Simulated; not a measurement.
# BaO: response at fixed volumes

This session takes BaO and sets out to find the volume at zero pressure and compute its response at set volumes.

Method: DFT PBEsol, scalar-relativistic, plane waves, PAW.

### Step 1. Starting point

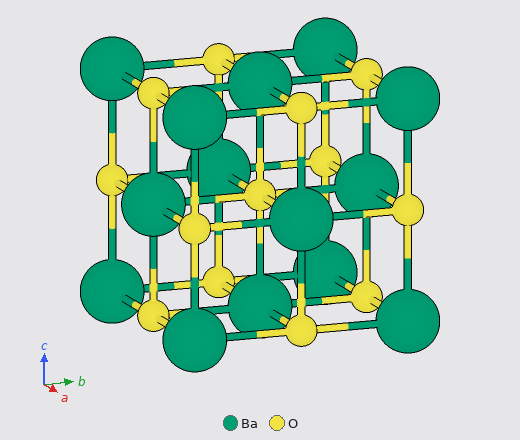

The starting structure, seen slightly off an axis (barium teal, oxygen yellow). Atoms on the faces are drawn again on the opposite ones. The cell drawn here is the conventional one.

Coordinates:

```cif
data_structure
_symmetry_space_group_name_H-M 'Fm-3m'
_symmetry_Int_Tables_number 225
_cell_length_a 5.5000
_cell_length_b 5.5000
_cell_length_c 5.5000
_cell_angle_alpha 90.000
_cell_angle_beta 90.000
_cell_angle_gamma 90.000
_cell_volume 166.38
loop_
_atom_site_label
_atom_site_type_symbol
_atom_site_symmetry_multiplicity
_atom_site_Wyckoff_symbol
_atom_site_fract_x
_atom_site_fract_y
_atom_site_fract_z
_atom_site_occupancy
Ba1 Ba 4 a 0.00000 0.00000 0.00000 1
O1 O 4 b 0.50000 0.00000 0.00000 1
```

The cell was made up by rule, so the compound may not exist in this form.

The cell is the ideal cubic rocksalt prototype; whether it is the stable structure of this composition wasn't checked.

### Step 2. Coarse point 1 of the search for the rest volume

input.yaml reads:

```yaml
crystal:
  lattice:
    - [0.0, 2.75, 2.75]
    - [2.75, 0.0, 2.75]
    - [2.75, 2.75, 0.0]
  atoms:
    - { symbol: Ba, position: [0.0, 0.0, 0.0] }
    - { symbol: O, position: [0.5, 0.5, 0.5] }
basis:
  ecutwfc: 420
kpoints:
  mp_grid: { grid: [6, 6, 6] }
hamiltonian:
  xc: pbesol
scf:
  occupations: { method: gaussian, width: 0.05 }
output:
  forces: true
  stress: true
  eigenvalues: true
```

Run with:

```sh
dft run input.yaml --threads 1 --pin off --max-ram 1228MiB --backend cpu --events-out ev --progress --plain --runs-dir out
```

Log:

```text
[... 31 lines left out ...]
SCF 1 converged in 6 iterations: F = -6426.088201 eV  dr2 = 7.62e-10
SCF converged after 6 iterations
Free energy (F): -6426.088201 eV
Harris-Foulkes:  -6426.088201 eV  (|F-HF|=5.24e-10)
Internal energy: -6426.088201 eV  (E = F + TS)
E sigma→0 (E₀):  -6426.088201 eV
Fermi energy:    9.639872 eV
--- Per-component energies (eV) ---
  E_band       = -12.620650
  E_kinetic    = 344.506264
  E_local      = -552.044814  (includes V_loc(G=0)·N_el)
  E_nonlocal   = 106.696161
  E_hartree    = 195.865140
  E_xc         = -241.550877
  E_vxc        = -231.493712  (∫ρ·V_xc dr)
  E_paw        = -5292.314197  (= ΣΔE_a)
  E_vpaw       = -72.016569  (= ΣTr[D̂ρ^β])
  E_aug_tail   = 0.002392  (compensation charges beyond the density's cutoff)
  E_ewald      = -987.434990
  E_core_change = 0.186721  (= ΣΔE_core)
  E_smearing   = -0.000000  (= −TS)
  E_closure    = -0.000000  (closes the sum)
  Σ components = -6426.088201   (vs F -6426.088201, Δ=0.00e0)
--- Forces (eV/Å), atoms counted from 1 ---
  atom   1  Ba    -0.00000000     0.00000000    -0.00000000
  atom   2  O      0.00000000    -0.00000000     0.00000000
  max |Σ_I F_I| component: 2.11e-29 eV/Å
--- Stress (GPa, compression-positive) ---
       -0.428276       0.000000      -0.000000
        0.000000      -0.428276       0.000000
       -0.000000       0.000000      -0.428276
  P = ⅓ Tr σ = -0.4283 GPa (-4.283 kbar)
--- Band table (eV; the first three rows and the last of 16) ---
  k-point 0: bands = ["-17.0456", "-6.2850", "-1.4971", "-1.4971", "-1.4971", "8.1851", "8.1851", "8.1851", "12.2161", "13.3923", "13.3923", "13.3923"]
  k-point 1: bands = ["-16.9764", "-6.4831", "-1.5658", "-1.5297", "-1.5297", "7.6637", "7.8743", "7.8743", "12.9878", "13.4107", "13.8656", "13.8656"]
  k-point 2: bands = ["-16.8322", "-6.8813", "-1.6902", "-1.5927", "-1.5927", "6.9029", "7.3434", "7.3434", "13.2005", "15.0616", "15.0616", "15.4305"]
  k-point 15: bands = ["-16.6764", "-6.6518", "-2.8943", "-2.4084", "-1.7160", "7.5240", "8.4105", "8.5768", "11.8375", "14.6830", "15.4865", "18.0075"]
```

Run time: 0.52 s. Hardware: 1 thread of Intel Xeon 6975P-C (Granite Rapids), shared host; peak memory 0.34 GiB.

Symmetry fixes shape and atoms, so only the volume is sought, on a coarse mesh:

```csv
try,volume (Å³/atom),pressure (GPa)
1,20.797,-0.43
```

### Step 3. Single point at 0.944 V0

input.yaml reads:

```yaml
crystal:
  lattice:
    - [0.0, 2.6977, 2.6977]
    - [2.6977, 0.0, 2.6977]
    - [2.6977, 2.6977, 0.0]
  atoms:
    - { symbol: Ba, position: [0.0, 0.0, 0.0] }
    - { symbol: O, position: [0.5, 0.5, 0.5] }
basis:
  ecutwfc: 420
kpoints:
  mp_grid: { grid: [10, 10, 10] }
hamiltonian:
  xc: pbesol
scf:
  occupations: { method: gaussian, width: 0.02 }
output:
  forces: true
  stress: true
  eigenvalues: true
```

Run with:

```sh
dft run input.yaml --threads 1 --pin off --max-ram 1228MiB --backend cpu --events-out ev --progress --plain --runs-dir out
```

Log:

```text
Warning: RAYON_NUM_THREADS=1 ignored (pool sized by the plan → 1); use --threads N
Engine: dft, x86_64-unknown-linux-gnu
Pseudopotentials: kind: paw
Pseudopotential: Ba, paw, valence charge 10, recommended cutoff 420 eV (normal), Ba.paw
Pseudopotential: O, paw, valence charge 6, recommended cutoff 420 eV (normal), O.paw
Functional definition: PBEsol
  exchange = pbesol_x
  correlation = pbesol_c
Crystal: 2 atoms, lattice volume = 39.265 Å³
Basis set: ecut = 420 eV, 749 PW (Γ), exchange–correlation on 54×54×54 points (8 copies of the dense FFT grid, shifted against one another)
Bands: 12, of which v1, the nominal top of the filled ones, is band 8 counted from 1 (7 counted from 0)
Symmetry: 48 space group operations
Space group: Fm-3m (ITA 225), of the structure as read, at distance tolerance 3.4e-5 Å
k-points: 47 of 1000
Non-local potential: Ba, projectors of the file, l = 0: 3, l = 1: 2, l = 2: 2, l = 3: 2
Non-local potential: O, projectors of the file, l = 0: 2, l = 1: 2, l = 2: 1
PAW form: soft (Blöchl's): semilocal exchange-correlation on the pseudo side does not see the compensation charge
PAW frozen core: Ba, regenerated for the run's functional, and the local potential with it (the file was generated under x = pbe(κ = 0.804, μ = 0.2195149727645171), c = pbe(β = 0.06672455060314922))
PAW frozen core: O, regenerated for the run's functional, and the local potential with it (the file was generated under x = pbe(κ = 0.804, μ = 0.2195149727645171), c = pbe(β = 0.06672455060314922))
PAW one-centre angular grid: Ba, 194 points (default); XC on 64 Gauss nodes
PAW one-centre angular grid: O, 110 points (default); XC on 64 Gauss nodes
Initial density: superposition of atomic densities (neutral atoms: chi_scale 0, normalization atom), corrected by the library's trained network
Initial wavefunctions: pseudopotential atomic-orbital guess
Functional: x = pbesol(κ = 0.804, μ = 0.12345679012345678), c = pbesol(β = 0.046)
SCF iter   1: F=—  HF=-6426.076663 eV  |F-HF|=—  |Δ(HF+E_count)|=         —  Δρ=1.37e-2  dr2=7.24e-2  ethr=1.77e-3  ⟨swp⟩=8.7  Hψ=4828  notcnv=0
preconditioner: auto → none  [insulator: Δε(μ)=1.401 eV  Ē_g=13.372 eV  σ=0.020 eV  W_gap=1.00  n_scr=14 (ndim 8)  ℏωp=22.2 eV  f_vac=0.000  D(μ)=0.00/eV (n_scr^D=0)  ε∞_Penn≈3.7]
SCF iter   2: F=—  HF=-6426.060605 eV  |F-HF|=—  |Δ(HF+E_count)|=   1.61e-2  Δρ=2.31e-3  dr2=2.72e-3  ethr=4.53e-4  ⟨swp⟩=2.5  Hψ=1293  notcnv=0
SCF iter   3: F=—  HF=-6426.060267 eV  |F-HF|=—  |Δ(HF+E_count)|=   3.38e-4  Δρ=5.95e-4  dr2=5.64e-5  ethr=1.70e-5  ⟨swp⟩=2.0  Hψ=790  notcnv=0
SCF iter   4: F=—  HF=-6426.060285 eV  |F-HF|=—  |Δ(HF+E_count)|=   1.77e-5  Δρ=1.56e-4  dr2=9.87e-6  ethr=3.53e-7  ⟨swp⟩=2.1  Hψ=747  notcnv=0
iter 5 did not close the SCF: its close was put off for the readings that it lacked (scf_convergence_deferred on its scf_iter line)
SCF iter   5: F=-6426.060283 eV  HF=-6426.060283 eV  |F-HF|=6.21e-8  |Δ(HF+E_count)|=   1.77e-6  Δρ=1.39e-5  dr2=7.39e-8  ethr=6.17e-8  ⟨swp⟩=2.0  Hψ=703  notcnv=0
SCF iter   6: F=-6426.060283 eV  HF=-6426.060283 eV  |F-HF|=2.75e-10  |Δ(HF+E_count)|=   1.67e-8  Δρ=9.22e-7  dr2=3.45e-10  ethr=4.62e-10  ⟨swp⟩=3.3  Hψ=2328  notcnv=0
SCF 1 converged in 6 iterations: F = -6426.060283 eV  dr2 = 3.45e-10
SCF converged after 6 iterations
Free energy (F): -6426.060283 eV
Harris-Foulkes:  -6426.060283 eV  (|F-HF|=2.75e-10)
Internal energy: -6426.060283 eV  (E = F + TS)
E sigma→0 (E₀):  -6426.060283 eV
Fermi energy:    10.372230 eV
--- Per-component energies (eV) ---
  E_band       = -0.664347
  E_kinetic    = 346.632837
  E_local      = -527.352917  (includes V_loc(G=0)·N_el)
  E_nonlocal   = 106.966850
  E_hartree    = 188.909964
  E_xc         = -242.276748
  E_vxc        = -232.462253  (∫ρ·V_xc dr)
  E_paw        = -5292.551097  (= ΣΔE_a)
  E_vpaw       = -72.270822  (= ΣTr[D̂ρ^β])
  E_aug_tail   = 0.002385  (compensation charges beyond the density's cutoff)
  E_ewald      = -1006.578279
  E_core_change = 0.186721  (= ΣΔE_core)
  E_smearing   = -0.000000  (= −TS)
  E_closure    = -0.000000  (closes the sum)
  Σ components = -6426.060283   (vs F -6426.060283, Δ=0.00e0)
--- Forces (eV/Å), atoms counted from 1 ---
  atom   1  Ba    -0.00000000    -0.00000000     0.00000000
  atom   2  O      0.00000000    -0.00000000     0.00000000
  max |Σ_I F_I| component: 3.28e-29 eV/Å
--- Stress (GPa, compression-positive) ---
        4.562588      -0.000000       0.000000
       -0.000000       4.562588       0.000000
       -0.000000       0.000000       4.562588
  P = ⅓ Tr σ = 4.5626 GPa (45.626 kbar)
--- Band table (eV; the first three rows and the last of 47) ---
  k-point 0: bands = ["-16.2466", "-5.6241", "-0.5639", "-0.5639", "-0.5639", "8.8462", "8.8462", "8.8462", "13.3079", "14.1749", "14.1749", "14.1749"]
  k-point 1: bands = ["-16.2135", "-5.7165", "-0.5927", "-0.5777", "-0.5777", "8.6206", "8.7085", "8.7085", "13.7466", "13.9895", "14.3596", "14.3596"]
  k-point 2: bands = ["-16.1248", "-5.9588", "-0.6644", "-0.6131", "-0.6131", "8.1357", "8.3790", "8.3790", "13.7449", "14.8861", "14.8861", "14.9435"]
  k-point 46: bands = ["-15.7737", "-6.1400", "-2.1086", "-1.7595", "-0.7016", "7.9505", "9.2098", "9.3489", "13.0580", "14.9056", "16.6945", "19.0673"]
```

Run time: 0.92 s. Hardware: 1 thread of Intel Xeon 6975P-C (Granite Rapids), shared host; peak memory 0.37 GiB.

(Part 1 of 2 ends here.)
